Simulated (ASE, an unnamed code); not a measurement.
# 1/2<111> screw dislocation dipole in a Li-Ta solid solution (120 atoms), the geometry as built

Bcc Li lattice (a = 3.4589 Å, the value set for the mixture), x, y, z along [11-2], [-110], [111], 4 x 5 x 1 period; two opposite 1/2<111> screw dislocations along z, half a cell apart on one glide plane, laid by the isotropic elastic field summed over images, cell tilted by half the Burgers vector; 30 of 120 Li sites given to Ta at random (lattice constant by Vegard's rule between Li and Ta); not relaxed, displaced by a Gaussian of 0.02 Å.

This is the geometry as built. Method: Kohn-Sham DFT, PBE, PAW (set soft_2), plane waves (unnamed code); cutoff 420 eV, k-mesh 1×1×7, methfessel-paxton smearing of 0.15 eV.

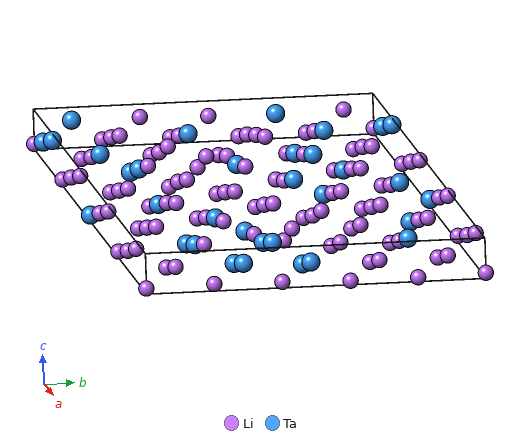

The structure (lithium purple, tantalum blue). Some periodic images of atoms are drawn too.

Extended XYZ; positions in Å, forces in eV/Å:

```xyz
120
Lattice="33.890 0.000 0.000 0.000 24.458 -1.498 0.000 0.000 2.995" Properties=species:S:1:pos:R:3:forces:R:3 pbc="T T T"
Li 29.686 2.434 0.375 -0.128 0.013 -0.115
Li 32.457 2.463 1.297 0.158 -0.100 -0.074
Li 25.453 24.443 -1.006 -0.036 -0.038 0.004
Li 28.237 0.029 1.419 0.018 -0.018 0.016
Li 31.060 24.451 0.965 -0.030 0.012 -0.021
Ta 29.632 7.334 0.134 0.665 0.429 -0.190
Ta 32.479 7.349 1.040 -1.547 0.937 -0.048
Ta 25.441 4.910 0.522 0.424 1.334 -0.279
Ta 28.260 4.878 1.352 -0.670 0.997 0.378
Li 31.047 4.886 2.260 0.002 0.171 0.034
Li 21.167 2.438 0.582 0.005 0.025 0.006
Li 23.988 2.432 1.533 0.048 0.108 0.100
Li 26.807 2.450 2.486 -0.006 0.196 -0.046
Ta 16.960 24.454 -0.990 0.548 -1.252 0.148
Li 19.754 0.034 1.522 -0.064 -0.263 0.090
Li 22.581 0.004 2.547 -0.056 -0.109 -0.127
Ta 29.656 12.241 -0.431 0.998 -1.895 0.038
Ta 32.471 12.206 0.604 -1.720 -0.941 -0.022
Li 25.414 9.795 0.696 -0.226 -0.118 -0.101
Ta 28.260 9.789 0.993 2.013 0.211 0.095
Ta 31.051 9.808 1.874 -0.430 0.046 -0.059
Li 21.175 7.347 0.855 0.210 0.096 -0.015
Ta 24.028 7.368 1.732 -0.397 0.239 0.002
Li 26.802 7.309 2.368 0.211 0.034 0.090
Ta 16.948 4.909 0.754 0.112 -0.012 -0.046
Li 19.729 4.886 1.746 -0.185 -0.045 0.107
Li 22.598 4.907 2.646 0.209 0.061 0.056
Li 12.705 2.449 0.584 -0.194 0.073 -0.017
Li 15.537 2.448 1.601 0.181 -0.004 0.166
Li 18.365 2.448 2.642 -0.139 0.110 -0.193
Li 8.497 0.004 0.468 -0.192 0.079 0.155
Li 11.284 0.009 1.500 -0.052 0.069 -0.086
Li 14.114 0.001 2.502 0.186 -0.066 -0.104
Li 29.668 17.112 -0.808 0.002 0.256 0.091
Li 32.486 17.133 0.214 0.096 0.153 -0.202
Li 25.421 14.690 1.895 0.055 0.101 -0.002
Li 28.237 14.676 0.190 -0.103 0.059 0.114
Li 31.072 14.692 1.348 -0.025 -0.219 0.027
Li 21.188 12.203 1.369 0.116 -0.073 0.037
Li 23.973 12.252 -0.486 0.035 0.017 -0.101
Li 26.829 12.214 1.294 0.117 0.114 0.045
Li 16.984 9.746 1.141 -0.082 0.016 -0.010
Li 19.802 9.790 2.082 0.125 -0.010 -0.095
Ta 22.611 9.780 0.038 0.497 -1.668 0.097
Li 12.684 7.348 0.825 0.040 -0.109 -0.114
Li 15.521 7.348 1.873 0.086 -0.178 0.098
Li 18.373 7.338 -0.093 -0.162 -0.087 -0.118
Ta 8.471 4.909 0.464 2.247 -1.410 -0.100
Ta 11.307 4.894 1.605 -2.266 -1.190 0.015
Li 14.133 4.896 -0.276 0.079 0.023 -0.028
Li 4.230 2.397 0.386 -0.122 -0.074 0.083
Li 7.104 2.455 1.422 -0.020 -0.029 -0.101
Ta 9.882 2.443 2.502 0.089 2.393 0.093
Li 33.868 24.448 -1.082 0.266 0.196 0.027
Ta 2.829 24.452 -0.050 0.628 1.321 -0.243
Ta 5.645 0.020 2.455 -1.344 -0.228 0.114
Li 29.698 21.974 -1.001 0.029 0.015 0.146
Li 32.496 22.063 0.018 -0.142 -0.310 -0.074
Li 25.419 19.562 -1.007 -0.061 0.053 -0.006
Li 28.236 19.580 0.037 0.182 0.024 -0.102
Ta 31.041 19.573 1.109 0.159 -0.086 -0.041
Li 21.207 17.118 1.745 0.034 -0.016 0.010
Li 24.017 17.126 -0.123 0.027 -0.006 0.012
Li 26.828 17.144 1.036 -0.010 0.038 -0.005
Ta 16.983 14.697 1.560 -0.939 1.223 -0.122
Li 19.737 14.687 -0.423 -0.003 0.044 0.128
Li 22.610 14.696 0.659 0.028 -0.013 0.012
Li 12.725 12.218 1.437 -0.197 0.016 0.102
Li 15.506 12.194 -0.682 0.234 0.095 0.104
Li 18.339 12.207 0.383 -0.084 0.145 -0.070
Li 8.466 9.756 0.304 -0.192 0.013 -0.061
Li 11.285 9.759 2.000 -0.061 0.350 0.022
Li 14.133 9.774 0.124 -0.046 0.032 0.009
Li 4.239 7.370 0.115 0.210 0.169 0.071
Li 7.092 7.340 1.245 -0.118 0.031 0.041
Li 9.934 7.326 -0.423 -0.053 -0.233 -0.011
Li 33.876 4.887 0.218 0.074 -0.073 -0.013
Li 2.828 4.905 1.264 -0.157 -0.209 -0.097
Li 5.646 4.867 2.281 0.130 0.041 -0.041
Ta 1.399 2.412 2.351 0.779 -1.144 0.154
Ta 21.172 22.006 -1.054 -1.448 0.056 0.161
Li 23.978 21.995 -0.023 -0.086 0.043 0.070
Li 26.842 22.004 1.023 0.011 0.023 -0.014
Li 16.919 19.560 -1.166 0.036 -0.018 0.006
Li 19.714 19.605 -0.145 0.113 0.201 0.032
Li 22.573 19.608 0.903 -0.076 -0.023 -0.109
Ta 12.717 17.108 1.795 0.680 1.512 -0.297
Ta 15.502 17.137 -0.282 -0.408 -1.479 0.329
Li 18.360 17.145 0.719 -0.217 -0.134 -0.041
Li 8.478 14.680 2.028 0.041 -0.120 -0.017
Li 11.314 14.706 -0.240 -0.124 -0.198 0.013
Li 14.139 14.657 0.576 0.140 0.208 -0.030
Li 4.207 12.254 -0.414 0.118 -0.247 0.097
Li 7.088 12.213 0.447 -0.306 -0.100 -0.088
Ta 9.886 12.247 0.691 0.357 -0.132 0.040
Li 0.004 9.783 -0.152 -0.218 -0.077 -0.074
Li 2.802 9.785 0.848 0.238 -0.003 -0.090
Ta 5.647 9.793 1.895 0.013 0.206 0.002
Li 1.411 7.332 2.057 -0.131 -0.012 0.072
Li 12.724 21.993 -1.035 -0.119 -0.079 -0.116
Li 15.574 21.983 -0.079 0.139 0.177 0.011
Ta 18.340 22.007 0.967 0.785 1.444 -0.222
Li 8.473 19.553 -0.989 -0.121 -0.091 -0.090
Ta 11.285 19.589 -0.076 0.907 -1.345 0.104
Li 14.149 19.553 0.920 -0.224 -0.194 0.016
Li 4.253 17.134 -0.799 -0.034 0.047 0.071
Ta 7.046 17.103 0.087 -0.775 1.747 -0.042
Li 9.869 17.126 0.913 0.179 0.100 0.152
Li 0.013 14.694 -0.601 0.037 0.000 0.038
Li 2.848 14.670 0.416 -0.128 0.202 -0.114
Li 5.657 14.697 1.272 0.012 0.116 0.118
Li 1.410 12.258 1.603 -0.116 0.005 0.068
Li 4.196 21.973 -1.032 0.095 0.192 0.097
Li 7.018 22.004 0.023 -0.067 -0.045 -0.238
Li 9.876 22.019 0.969 0.067 -0.128 0.070
Li 0.000 19.563 -0.878 -0.143 -0.130 0.189
Li 2.834 19.543 0.134 -0.013 -0.187 -0.199
Ta 5.667 19.563 1.084 0.715 -1.765 0.025
Ta 1.398 17.110 1.248 -0.080 0.220 0.036
Li 1.408 22.003 1.011 0.057 0.058 0.128
```

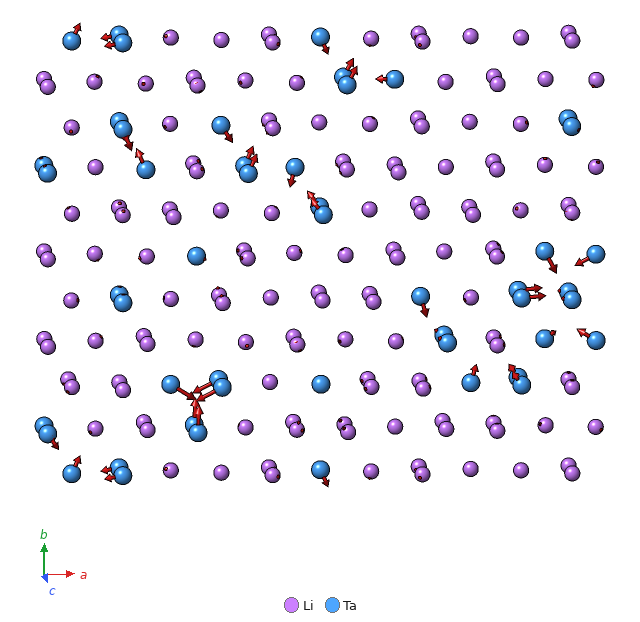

The forces as arrows, the longest 2.65 eV/Å. Drawn is a slice 4 Å thick, seen along the normal of the ab plane.

The cell is under 6 Å thick along one periodic direction, so every atom has periodic images of itself close by, which move with it.

The r.m.s. force component is 0.463 eV/Å; the longest force, 2.65 eV/Å, acts on Ta48.

[Logs are printed without paths, hosts, clocks, repeated set-up lines and the standing remarks that a program may print on its own settings, such as how far it seeks lower states.]

Run time: 5.2 min on 4 threads of Intel Xeon Platinum 8488C (Sapphire Rapids), shared host (unnamed code, SCF and DOS, PBE, Li3Ta, 120 atoms, k-mesh 1×1×7, cutoff 420 eV).

[Hosts, paths, dates, database ids (printed as entryN), source tags and the programs' standing remarks are cut or masked in the printed files.]
